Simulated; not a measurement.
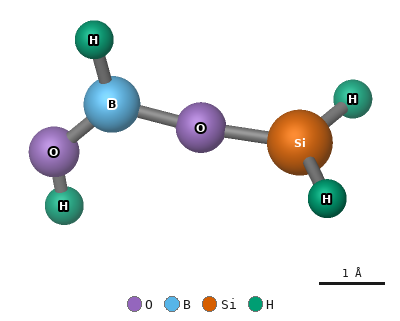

Starting structure of BSiH$_{4}$O$_{2}$ (charge +1). The picture is a ball-and-stick view, seen at a tilt.

The run was meant to prepare an end point of a later path (hydrogen shift) calculation, from a guessed geometry; whether the relaxed structure still is that end point isn't judged here.

Theory: RKS BLYP/def2-SVP.

Input file:
```yaml
crystal:
  periodic: [false, false, false]
  atoms:
    - { symbol: O, position_ang: [1.11983, 1.59547, -0.90629] }
    - { symbol: B, position_ang: [0.83307, 0.93601, 0.16471] }
    - { symbol: O, position_ang: [-0.08338, -0.15173, 0.15862] }
    - { symbol: Si, position_ang: [-1.05097, -1.3466, 0.34163] }
    - { symbol: H, position_ang: [0.76282, 1.43198, -1.7822] }
    - { symbol: H, position_ang: [1.30994, 1.19933, 1.19492] }
    - { symbol: H, position_ang: [-2.44904, -1.00196, 0.51496] }
    - { symbol: H, position_ang: [-0.44227, -2.66251, 0.31366] }
total_charge: 1
basis:
  gaussian: { orbitals: def2-SVP }
hamiltonian:
  xc: blyp
relax:
  f_tol: 0.02
  max_steps: 50
output:
  orbitals: {}
```

Run as
```bash
dft run input.yaml --threads 1 --pin off --max-ram 2048MiB --backend cpu --events-out ev --progress --plain --runs-dir out
```

### Where does the relaxation end?

Over 4 accepted moves (5 points after the start) the energy falls by 3.37 kcal/mol. The largest force component goes from 1.3 to 0.011 eV/Å. The line search rejected the trial step at point 3 of the run, counted from 0. The atom that moves furthest after the best rigid fit is H7 (0.11 Å). By element the largest moves are H 0.11 Å, O 0.08 Å, B 0.05 Å, Si 0.01 Å. Among the contacts that change: O3–Si4 1.548 → 1.587 Å, O1–B2 1.290 → 1.328 Å, B2–H6 1.165 → 1.202 Å, Si4–H7 1.450 → 1.483 Å. Bond angles that change, for instance: B2–O1–H5 126.0° → 120.5°, H7–Si4–H8 128.5° → 124.4°, B2–O3–Si4 172.9° → 170.0°. The run took 23 s on 1 thread of Intel(R) Xeon(R) Processor @ 2.50GHz (Skylake/Cascade Lake), on a shared host, peak memory 0.15 GiB.

History of the run:

| step | E − E(0), kcal/mol | largest force component, eV/Å | note |
| --- | --- | --- | --- |
| 0 | 0.00 | 1.2836 |  |
| 1 | -2.72 | 0.5061 |  |
| 2 | -3.22 | 0.1459 |  |
| 3 | -3.21 | 0.5346 | rejected |
| 4 | -3.36 | 0.0838 |  |
| 5 | -3.37 | 0.0114 |  |

Final geometry:

```xyz
8

O     1.1795    1.6397   -0.9386
B     0.8495    0.9799    0.1656
O    -0.0832   -0.1219    0.1227
Si   -1.0583   -1.3538    0.3477
H     0.7938    1.3878   -1.8010
H     1.2933    1.2494    1.2497
H    -2.4904   -1.0633    0.6000
H    -0.4842   -2.7179    0.2539
```

The end point in the same view:

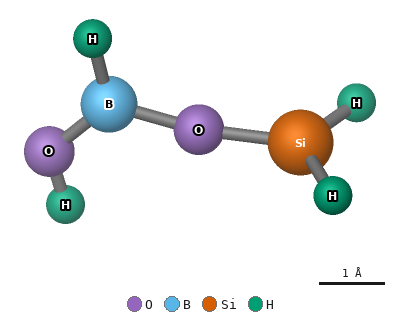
